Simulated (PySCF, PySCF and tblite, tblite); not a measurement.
# C6H10F2: a path driven as ring inversion, and NMR exchange

How fast is ring inversion in C6H10F2 (`F[C@H]1CC[C@@H](F)CC1`), and when do the exchanging lines merge?

Programs: PySCF 2.14.0 with density-fitted response routines of our own, and tblite 0.8.0. All values are computed, except where a source is named. Atoms count from 0 throughout.

## 1. The molecule as given

18 atoms, charge 0, multiplicity 1; geometry from: force field or distance geometry start.

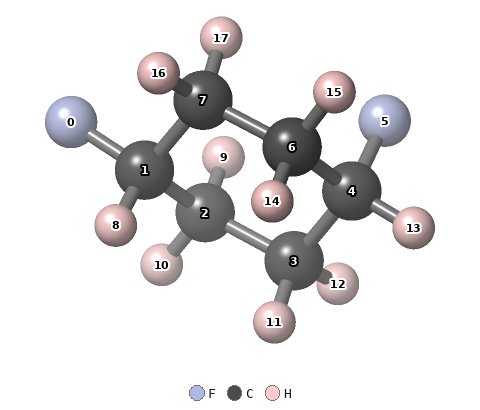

The starting geometry (fluorine light blue, carbon dark grey, hydrogen pink), atoms numbered.

## 2. GFN2-xTB relaxation, start minimum

What the job is given:

```
{"job": {"xc": "GFN2-xTB", "basis": "xTB", "kind": "relax"}, "charge": 0, "multiplicity": 1}
F     -2.591000    -0.742200    -0.010000
C     -1.351300    -0.382300    -0.411200
C     -1.038300     1.010700     0.117800
C      0.390500     1.434200    -0.194400
C      1.388800     0.396700     0.342400
F      1.319800     0.392600     1.693500
C      1.085000    -1.007500    -0.165700
C     -0.351500    -1.406800     0.142500
H     -1.328800    -0.397200    -1.496000
H     -1.234900     1.050300     1.200100
H     -1.749400     1.727400    -0.336300
H      0.514800     1.544100    -1.266500
H      0.581800     2.399700     0.291300
H      2.413900     0.685000     0.057500
H      1.258400    -1.057100    -1.240600
H      1.756800    -1.724100     0.333900
H     -0.572600    -2.391800    -0.291000
H     -0.500800    -1.525400     1.220800
```

Launch:

```bash
$ OMP_NUM_THREADS=1 python ens_run.py task.json out
```

The driver reads the study from task.json and runs its stages one after another.

The log of the run:

```text
step      E/eV     max force
  0    -746.59773    1.310
  1    -746.65197    0.234
  2    -746.65747    0.191
  3    -746.66227    0.168
  4    -746.66570    0.161
  5    -746.66771    0.091
  6    -746.66866    0.092
  7    -746.66967    0.087
  8    -746.67097    0.095
  9    -746.67230    0.100
 10    -746.67338    0.069
 11    -746.67430    0.090
 12    -746.67524    0.082
 13    -746.67608    0.086
 14    -746.67668    0.079
 15    -746.67711    0.067
 16    -746.67752    0.054
 17    -746.67791    0.043
 18    -746.67818    0.034
 19    -746.67837    0.042
 20    -746.67854    0.049
 21    -746.67876    0.047
 22    -746.67901    0.043
 23    -746.67923    0.029
 24    -746.67941    0.027
 25    -746.67953    0.022
 26    -746.67962    0.022
 27    -746.67967    0.015
 28    -746.67971    0.014
 29    -746.67974    0.014
 30    -746.67976    0.012
 31    -746.67977    0.009
 32    -746.67979    0.008
 33    -746.67980    0.008
 34    -746.67981    0.011
 35    -746.67983    0.011
 36    -746.67985    0.010
 37    -746.67987    0.013
 38    -746.67989    0.010
 39    -746.67991    0.011
 40    -746.67994    0.012
 41    -746.67996    0.015
 42    -746.67998    0.014
 43    -746.67999    0.006
 44    -746.68000    0.004
 45    -746.68000    0.004
 46    -746.68000    0.004
 47    -746.68000    0.003
 48    -746.68001    0.002
```

It took 0.3 s on 1 thread of Arm Neoverse V1, shared host.

Relaxing gained 0.082 eV and moved the atoms by 0.05 Å on average (rms).

## 3. Relaxed scan, ring torsion 3 driven

What the job is given:

```
{"job": {"xc": "GFN2-xTB", "basis": "xTB", "coordinate": [["t", [3, 4, 6, 7], 1.0]], "kind": "drive"}, "charge": 0, "multiplicity": 1}
F     -2.630210    -0.750908    -0.121680
C     -1.331300    -0.383519    -0.425837
C     -1.052977     1.003844     0.138637
C      0.377652     1.422414    -0.189891
C      1.382005     0.397976     0.331353
F      1.356953     0.404580     1.715428
C      1.071978    -1.011485    -0.165873
C     -0.365889    -1.404668     0.162516
H     -1.274982    -0.378255    -1.523613
H     -1.187986     0.974005     1.221515
H     -1.762704     1.722229    -0.274119
H      0.507838     1.509780    -1.269960
H      0.589520     2.392601     0.261874
H      2.405751     0.687285     0.058347
H      1.234136    -1.036688    -1.244904
H      1.761367    -1.715432     0.302598
H     -0.587803    -2.396689    -0.233409
H     -0.502109    -1.430753     1.245361
```

The log of the run:

```text
point  coordinate     E/eV
  0    -41.300     -746.63929
  1    -28.100     -746.54529
  2    -14.500     -746.43311
  3     -0.700     -746.34180
  4     13.400     -746.30467
  5     27.500     -746.33121
  6     41.300     -746.39831
  7     54.600     -746.46662
```

Run time: 1.2 s. Hardware: 1 thread of Arm Neoverse V1, shared host.

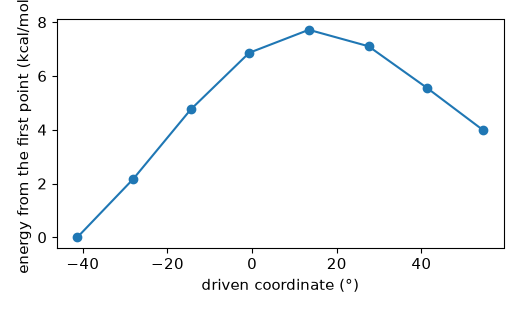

Energy along the scan.

## 4. Relaxed scan, ring torsion 0 driven

What the job is given:

```
{"job": {"xc": "GFN2-xTB", "basis": "xTB", "coordinate": [["t", [7, 1, 2, 3], 1.0]], "kind": "drive"}, "charge": 0, "multiplicity": 1}
F     -2.592976    -0.737024    -0.413190
C     -1.279638    -0.323495    -0.554154
C     -1.047263     0.916000     0.301154
C      0.355110     1.471216     0.039971
C      1.369535     0.345616    -0.194059
F      2.601610     0.739979     0.297896
C      0.938377    -0.940405     0.500345
C     -0.348123    -1.468477    -0.139199
H     -1.167068    -0.076533    -1.617651
H     -1.171329     0.640516     1.349362
H     -1.800662     1.668334     0.065550
H      0.342863     2.137491    -0.823540
H      0.686336     2.052173     0.902032
H      1.530876     0.163065    -1.264367
H      1.732652    -1.683189     0.418791
H      0.791162    -0.728632     1.560307
H     -0.112549    -2.081939    -1.009708
H     -0.881603    -2.097565     0.574891
```

The log of the run:

```text
point  coordinate     E/eV
  0     52.300     -746.45993
  1     37.600     -746.52386
  2     24.100     -746.52044
  3     10.400     -746.48936
  4     -3.500     -746.45073
  5    -17.400     -746.41738
  6    -31.100     -746.37039
  7    -44.700     -746.28950
  8    -59.800     -746.37291
```

Run time: 2.7 s. Hardware: 1 thread of Arm Neoverse V1, shared host.

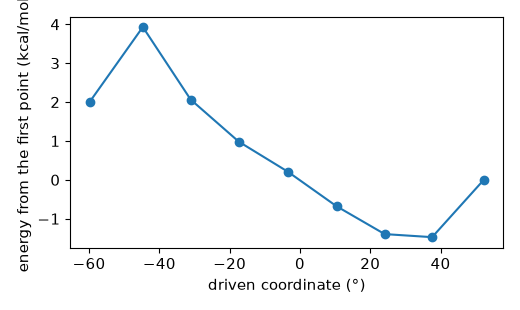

Energy along the scan.

## 5. Relaxed scan, ring torsion 4 driven

What the job is given:

```
{"job": {"xc": "GFN2-xTB", "basis": "xTB", "coordinate": [["t", [4, 6, 7, 1], 1.0]], "kind": "drive"}, "charge": 0, "multiplicity": 1}
F     -2.482177     0.008364     0.700112
C     -1.487790    -0.186033    -0.245868
C     -0.750459     1.137056    -0.471170
C      0.447277     1.264822     0.463732
C      1.487836     0.187692     0.149095
F      2.211812    -0.075379     1.301534
C      0.842188    -1.111777    -0.340233
C     -0.551650    -1.289554     0.251767
H     -2.018174    -0.487856    -1.157976
H     -1.451130     1.954096    -0.294429
H     -0.417584     1.195657    -1.508479
H      0.893931     2.255871     0.379273
H      0.118040     1.135086     1.496159
H      2.229436     0.542878    -0.577692
H      0.782536    -1.099923    -1.429577
H      1.482048    -1.944484    -0.045474
H     -0.954313    -2.269193    -0.006681
H     -0.495192    -1.229511     1.340035
```

The log of the run:

```text
point  coordinate     E/eV
  0     51.800     -746.49275
  1     38.500     -746.41668
  2     24.900     -746.34402
  3     10.900     -746.31313
  4     -3.200     -746.34711
  5    -17.000     -746.43515
  6    -30.500     -746.54525
  7    -43.600     -746.63866
  8    -56.300     -746.67881
```

Run time: 1.3 s. Hardware: 1 thread of Arm Neoverse V1, shared host.

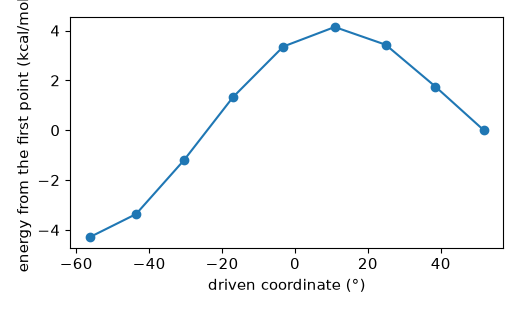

Energy along the scan.

## 6. Nudged elastic band, leg 1

What the job is given:

```
{"job": {"xc": "GFN2-xTB", "basis": "xTB", "kind": "neb"}, "charge": 0, "multiplicity": 1}
F     -2.630210    -0.750908    -0.121680
C     -1.331300    -0.383519    -0.425837
C     -1.052977     1.003844     0.138637
C      0.377652     1.422414    -0.189891
C      1.382005     0.397976     0.331353
F      1.356953     0.404580     1.715428
C      1.071978    -1.011485    -0.165873
C     -0.365889    -1.404668     0.162516
H     -1.274982    -0.378255    -1.523613
H     -1.187986     0.974005     1.221515
H     -1.762704     1.722229    -0.274119
H      0.507838     1.509780    -1.269960
H      0.589520     2.392601     0.261874
H      2.405751     0.687285     0.058347
H      1.234136    -1.036688    -1.244904
H      1.761367    -1.715432     0.302598
H     -0.587803    -2.396689    -0.233409
H     -0.502109    -1.430753     1.245361
```

The log of the run:

```text
image   E - E0 / eV
  0       0.0000
  1       0.0709
  2       0.2276
  3       0.3529
  4       0.3584
  5       0.2580
  6       0.1846
```

Wall time 1.3 s (1 thread of Arm Neoverse V1, shared host); peak memory 0.19 GiB.

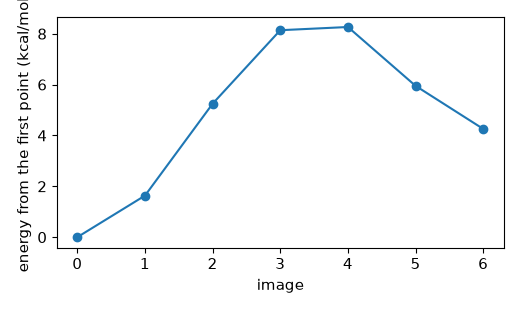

Energy along the band.

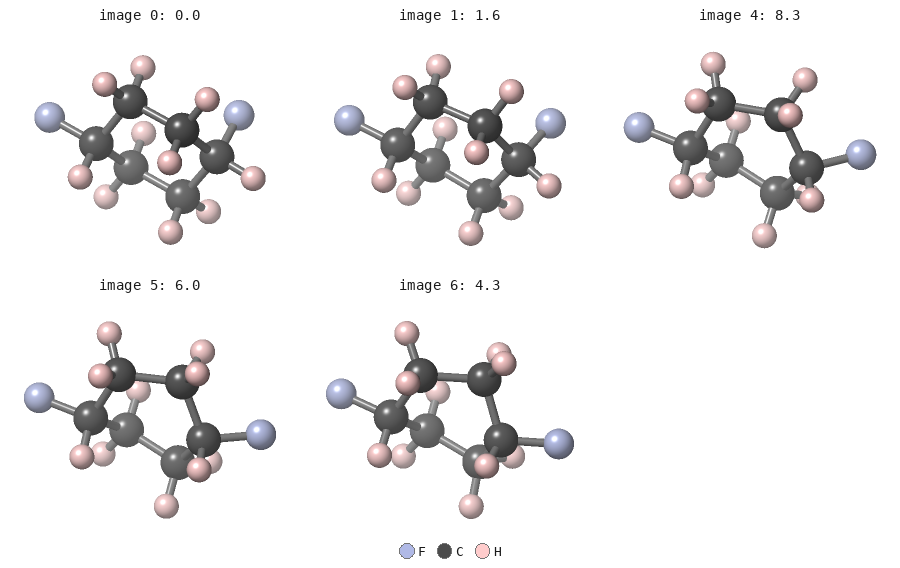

Images along the band, with energies in kcal/mol.

## 7. Saddle search, leg 1

What the job is given:

```
{"job": {"xc": "GFN2-xTB", "basis": "xTB", "kind": "saddle"}, "charge": 0, "multiplicity": 1}
F     -2.624803    -0.709872    -0.464501
C     -1.299050    -0.319778    -0.548616
C     -1.069091     0.928030     0.287347
C      0.311935     1.478024    -0.047197
C      1.422834     0.415486    -0.044022
F      2.356981     0.778745     0.919947
C      1.019795    -1.036072     0.268320
C     -0.430468    -1.456152    -0.027924
H     -1.120110    -0.113168    -1.612144
H     -1.151192     0.670996     1.344527
H     -1.830011     1.675065     0.057656
H      0.270973     1.945034    -1.032923
H      0.591344     2.250016     0.670782
H      1.981074     0.460836    -0.987101
H      1.700607    -1.693277    -0.274002
H      1.222326    -1.183326     1.330272
H     -0.451270    -2.285925    -0.734304
H     -0.901876    -1.804663     0.893883
```

The log of the run:

```text
step      E/eV     max force
  0    -746.32165   0.0399
  1    -746.31434   0.0890
  2    -746.31842   0.0375
  3    -746.31474   0.0479
  4    -746.31214   0.0719
  5    -746.31074   0.0783
  6    -746.31081   0.0488
  7    -746.31234   0.0583
  8    -746.31367   0.0475
  9    -746.31474   0.0683
 10    -746.31560   0.0645
 11    -746.31658   0.0485
 12    -746.31709   0.0439
 13    -746.31755   0.0452
 14    -746.31783   0.0319
 15    -746.31798   0.0170
 16    -746.31805   0.0042
lowest wavenumbers (cm-1): -181.7 27.3 215.7 320.4 335.4 417.1
```

It took 3.8 s on 1 thread of Arm Neoverse V1, shared host; peak memory 0.19 GiB.

Point group C1; 1 imaginary mode, 182i cm⁻¹, carried by C6, C7, H15, H14. It was not shown to link both ends.

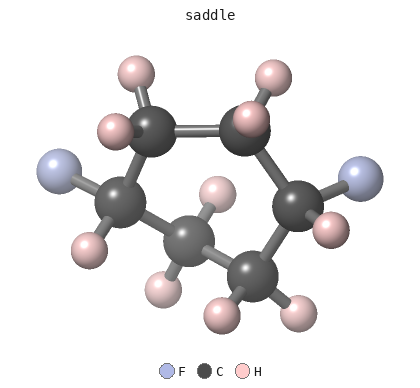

The saddle point.

## 8. Saddle search, leg 1

What the job is given:

```
{"job": {"xc": "GFN2-xTB", "basis": "xTB", "kind": "saddle"}, "charge": 0, "multiplicity": 1}
F     -2.633406    -0.709806    -0.446523
C     -1.307625    -0.322714    -0.542938
C     -1.075061     0.940828     0.268351
C      0.311667     1.474630    -0.066309
C      1.429820     0.423793     0.012056
F      2.258530     0.760807     1.078180
C      1.033832    -1.052544     0.207549
C     -0.439302    -1.447335     0.001938
H     -1.129742    -0.141092    -1.611317
H     -1.161794     0.704677     1.330293
H     -1.829396     1.689489     0.020524
H      0.294256     1.890789    -1.075531
H      0.571228     2.280444     0.621621
H      2.077739     0.521944    -0.867659
H      1.658838    -1.654044    -0.453474
H      1.322101    -1.310546     1.227633
H     -0.502695    -2.309583    -0.662582
H     -0.878991    -1.739737     0.958188
```

The log of the run:

```text
step      E/eV     max force
  0    -746.30467   0.0378
  1    -746.30856   0.0618
  2    -746.31070   0.0855
  3    -746.31256   0.0823
  4    -746.31389   0.0773
  5    -746.31514   0.0793
  6    -746.31626   0.0331
  7    -746.31676   0.0616
  8    -746.31733   0.0445
  9    -746.31770   0.0391
 10    -746.31792   0.0182
 11    -746.31803   0.0151
 12    -746.31805   0.0010
lowest wavenumbers (cm-1): -182.0 26.4 215.5 320.3 335.4 417.0
```

Run time: 3.2 s. Hardware: 1 thread of Arm Neoverse V1, shared host; peak memory 0.19 GiB.

Point group C1; 1 imaginary mode, 182i cm⁻¹, carried by C6, C7, H15, H14. It was not shown to link both ends.

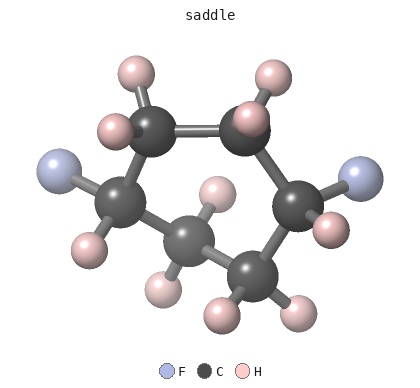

The saddle point.

## 9. Nudged elastic band, leg 3

What the job is given:

```
{"job": {"xc": "GFN2-xTB", "basis": "xTB", "kind": "neb"}, "charge": 0, "multiplicity": 1}
F     -2.314581    -0.899978     0.678616
C     -1.453447    -0.345875    -0.255631
C     -0.970008     1.007419     0.270477
C      0.395857     1.348061    -0.315384
C      1.461089     0.352496     0.152767
F      2.045665     0.832030     1.314596
C      0.870779    -1.029862     0.439832
C     -0.294646    -1.316602    -0.500583
H     -2.055831    -0.232623    -1.165943
H     -0.895236     0.948468     1.357676
H     -1.694184     1.785788     0.028627
H      0.342896     1.338071    -1.405035
H      0.699191     2.347397    -0.000641
H      2.280101     0.298101    -0.575674
H      1.640097    -1.795908     0.339403
H      0.517444    -1.046533     1.472300
H      0.036825    -1.233055    -1.536636
H     -0.659504    -2.332402    -0.343458
```

The log of the run:

```text
image   E - E0 / eV
  0       0.0000
  1       0.0493
  2       0.1117
  3       0.2473
  4       0.2362
  5       0.0815
  6      -0.0000
```

Run time: 1.6 s. Hardware: 1 thread of Arm Neoverse V1, shared host; peak memory 0.2 GiB.

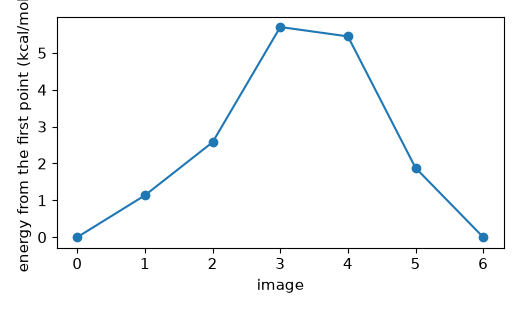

Energy along the band.

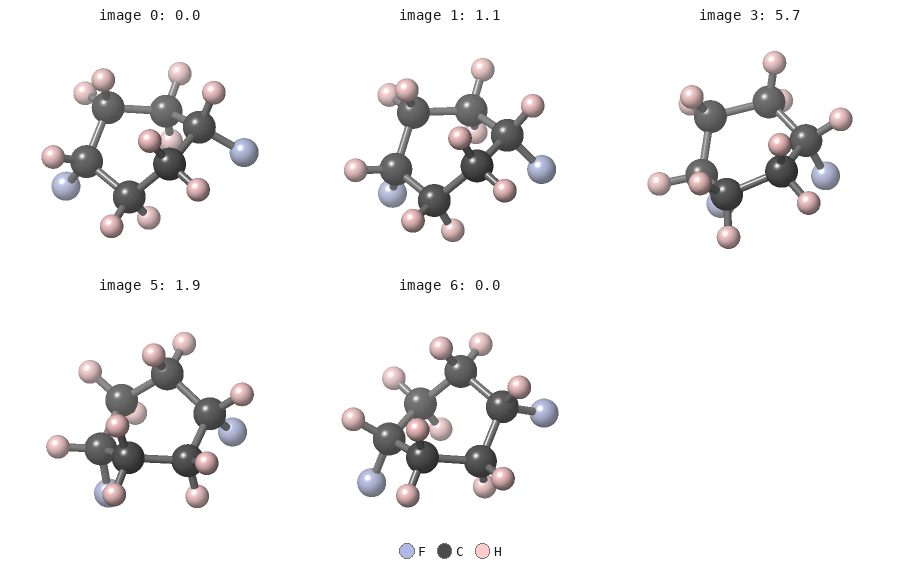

Images along the band, with energies in kcal/mol.

## 10. Saddle search, leg 3

What the job is given:

```
{"job": {"xc": "GFN2-xTB", "basis": "xTB", "kind": "saddle"}, "charge": 0, "multiplicity": 1}
F     -1.451760    -0.438527     1.527295
C     -1.402746    -0.303707     0.156158
C     -0.999776     1.117341    -0.227038
C      0.515922     1.382065    -0.174346
C      1.344506     0.270307     0.466514
F      1.225131     0.352830     1.841646
C      0.992913    -1.150784     0.017172
C     -0.456187    -1.329062    -0.452229
H     -2.430692    -0.495035    -0.184867
H     -1.527656     1.800573     0.438858
H     -1.360018     1.291391    -1.241484
H      0.904481     1.537939    -1.181461
H      0.704683     2.292545     0.395669
H      2.409533     0.463804     0.272146
H      1.666968    -1.447401    -0.787430
H      1.187176    -1.802466     0.869829
H     -0.523599    -1.207558    -1.533765
H     -0.798876    -2.334257    -0.202666
```

The log of the run:

```text
step      E/eV     max force
  0    -746.28241   0.0587
  1    -746.27729   0.0920
  2    -746.26729   0.2094
  3    -746.27448   0.0430
  4    -746.27019   0.0642
  5    -746.26612   0.0752
  6    -746.26172   0.0419
  7    -746.25580   0.0640
  8    -746.25269   0.0492
  9    -746.25204   0.1017
 10    -746.25250   0.0299
 11    -746.25260   0.0045
lowest wavenumbers (cm-1): -117.8 104.2 137.1 290.0 291.4 327.6
```

Wall time 3.9 s (1 thread of Arm Neoverse V1, shared host); peak memory 0.2 GiB.

Point group C2v; 1 imaginary mode, 118i cm⁻¹, carried by C2, C3, F5, F0. Steps downhill from it reached both ends.

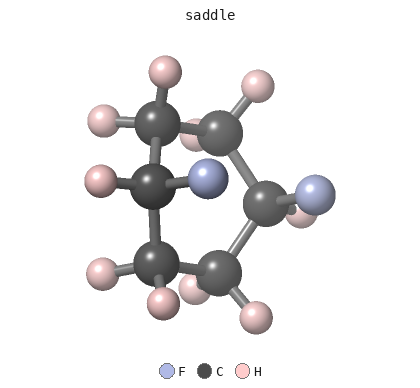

The saddle point.

(Part 1 of 4 ends here.)
